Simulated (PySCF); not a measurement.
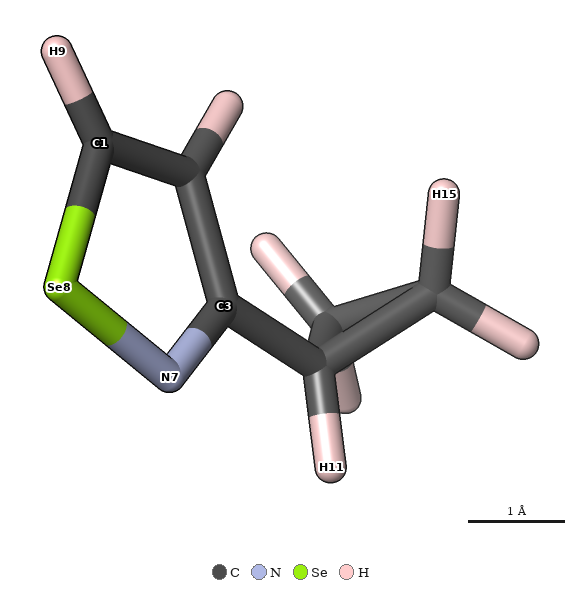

*The input geometry (stick view, seen at a tilt; atoms are numbered from 1 in the order of the input).*

Bond lengths as drawn: C–C 1.36 to 1.51 Å, C–H 1.07 to 1.08 Å, C–N 1.31 Å, C–Se 1.85 Å and N–Se 1.78 Å.

# C6H7NSe (charge +4): excited-state calculation

- system: C6H7NSe, charge +4
- method: TDA PBE0/def2-SVPD, vertical, gas phase, core orbitals frozen in the response (PySCF 2.14.0)

The run did not end well. The geometry comes from this level: GFN2-xTB.

### The input
```
{"job": {"kind": "uv", "xc": "PBE0", "basis": "def2-SVPD", "nstates": 25, "ntriplets": 5, "tda": true, "scf": {"diis": false, "max_cycle": 77}}, "charge": 4, "multiplicity": 1}
C      2.647447    -0.007875     0.219819
C      1.312141     0.231135     0.314217
C      0.572887    -0.419694    -0.714626
C     -0.886189    -0.346193    -0.870496
C     -1.781047    -0.281462     0.340518
C     -1.627832     0.920642    -0.528183
N      1.250257    -1.131437    -1.579827
Se     2.991074    -1.100009    -1.228145
H      3.423418     0.361480     0.864706
H      0.862663     0.842083     1.077485
H     -1.239387    -0.916382    -1.720033
H     -1.315227    -0.277819     1.314097
H     -2.709290    -0.830634     0.305436
H     -2.449722     1.207231    -1.166185
H     -1.055606     1.756924    -0.156350
```

The first line tells a small driver script what to run in PySCF; the rest is the geometry in Å.

Machine: 1 CPU thread, shared host.

Command:
```bash
OMP_NUM_THREADS=1 python <driver script> task.json out
```

### Log
```
final grid: 128920 points
cycle   1  E = -2684.9524736164  dE =  3.549e+00  |g| = 1.038e+00  |ddm| = 8.311e+00
cycle   2  E = -2673.6308639199  dE =  1.132e+01  |g| = 4.364e+00  |ddm| = 1.575e+01
cycle   3  E = -2363.8473194544  dE =  3.098e+02  |g| = 2.020e+01  |ddm| = 3.528e+02
cycle   4  E = -2335.4286686560  dE =  2.842e+01  |g| = 1.540e+01  |ddm| = 4.196e+02
cycle   5  E = -1894.0602567026  dE =  4.414e+02  |g| = 2.475e+01  |ddm| = 9.871e+02
cycle   6  E = -2309.1800872189  dE = -4.151e+02  |g| = 1.175e+01  |ddm| = 1.021e+03
cycle   7  E = -1897.1849804923  dE =  4.120e+02  |g| = 2.515e+01  |ddm| = 9.750e+02
cycle   8  E = -2308.8857998239  dE = -4.117e+02  |g| = 1.174e+01  |ddm| = 9.754e+02
cycle   9  E = -1897.2977784955  dE =  4.116e+02  |g| = 2.516e+01  |ddm| = 9.744e+02
cycle  10  E = -2308.8761202313  dE = -4.116e+02  |g| = 1.174e+01  |ddm| = 9.745e+02
[... 57 cycles left out ...]
cycle  68  E = -2308.8757971644  dE = -4.116e+02  |g| = 1.174e+01  |ddm| = 9.744e+02
cycle  69  E = -1897.3015172491  dE =  4.116e+02  |g| = 2.516e+01  |ddm| = 9.744e+02
cycle  70  E = -2308.8757971645  dE = -4.116e+02  |g| = 1.174e+01  |ddm| = 9.744e+02
cycle  71  E = -1897.3015172492  dE =  4.116e+02  |g| = 2.516e+01  |ddm| = 9.744e+02
cycle  72  E = -2308.8757971645  dE = -4.116e+02  |g| = 1.174e+01  |ddm| = 9.744e+02
cycle  73  E = -1897.3015172491  dE =  4.116e+02  |g| = 2.516e+01  |ddm| = 9.744e+02
cycle  74  E = -2308.8757971644  dE = -4.116e+02  |g| = 1.174e+01  |ddm| = 9.744e+02
cycle  75  E = -1897.3015172491  dE =  4.116e+02  |g| = 2.516e+01  |ddm| = 9.744e+02
cycle  76  E = -2308.8757971644  dE = -4.116e+02  |g| = 1.174e+01  |ddm| = 9.744e+02
cycle  77  E = -1897.3015172492  dE =  4.116e+02  |g| = 2.516e+01  |ddm| = 9.744e+02
SCF not converged, last energy = -1897.3015172492
```

### What the run reported

| quantity | value |
| --- | --- |
| outcome | not converged |
| total energy | −1897.301517 hartree |
| HOMO | −144.81 eV |
| LUMO | −143.32 eV |
| wall time | 1.7 min |
| peak memory | 0.84 GiB |

### Diagnosis

Some settings of this run were drawn to be unusual or wrong. The run did not converge. At least one of its steps failed, so the values that rest on that step are not results. Spin–orbit coupling is left out, which matters for the heavy atoms.

Hardware used: one thread of Arm Neoverse V2. The machine was shared with other jobs.
